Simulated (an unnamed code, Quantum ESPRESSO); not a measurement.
# ZnSe, zinc blende or diamond type, strained in the (001) plane: the gap on the mesh at a withheld member of a series

How the rows were computed: Quantum ESPRESSO 7.5, PBE, GBRV ultrasoft. The cubic cell is relaxed first; each member is held at its strain in the plane while the axis along [001] relaxes. pwcond (ikind = 0) gives the complex bands along [001] at three points across. Fixed occupations. The series steps biaxial strain in the plane.

| biaxial strain in the plane | gap on the mesh (eV) |
| --- | --- |
| -4 % | 1.160 |
| -3 % | 1.167 |
| -1 % | 1.166 |
| 0 % | 1.156 |
| 1 % | 1.073 |
| 2 % | 0.993 |
| 3 % | 0.916 |
| 4 % | 0.842 |

**Question.** What is the gap on the mesh at −2 %?

By hand: The rows at -3 % and -1 % give a slope of (1.166 − (1.167))/(−1 − (−3)) = −0.0005, so a straight line gives 1.167 eV. A parabola through these and the row at -4 % gives 1.169 eV.

**The withheld run.** 1.169 eV. The line misses by −0.002 and the parabola by 0.000 eV. The parabola does better.

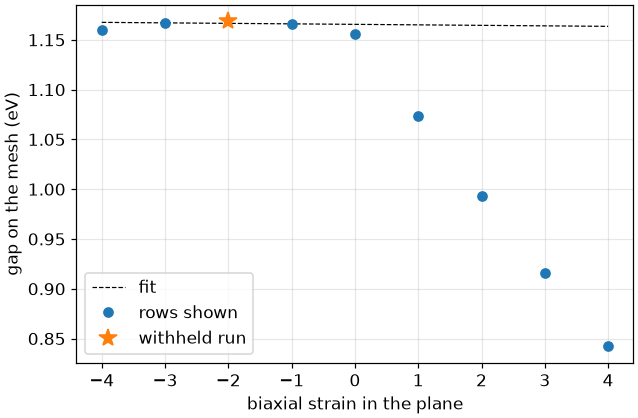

The rows shown, the fit and the withheld run.

Caveats: Atoms keep their symmetric sites, so polar or tilted distortions are left out; semilocal gaps and decay constants are too small; no spin-orbit coupling; three points across.

Measured cost of this study's runs, whether or not they are used above (PBE, ZnSe, 4 atoms), all on 4 MPI ranks of Arm Neoverse N1, shared host:

| program | run | k-mesh | cutoff | runs | wall time |
| --- | --- | --- | --- | --- | --- |
| Quantum ESPRESSO's pw.x | cell relaxation | 6×6×6 | 50 Ry | 9 | 97 s to 5.2 min each |
| Quantum ESPRESSO's pw.x | SCF | 6×6×6 | 40 Ry | 9 | 26 to 35 s each |
| Quantum ESPRESSO's pwcond.x | complex bands | – | – | 9 | 4.6 to 11 min each |

Each time is that of one step. Some steps read the files of earlier runs, which need not all be listed here.
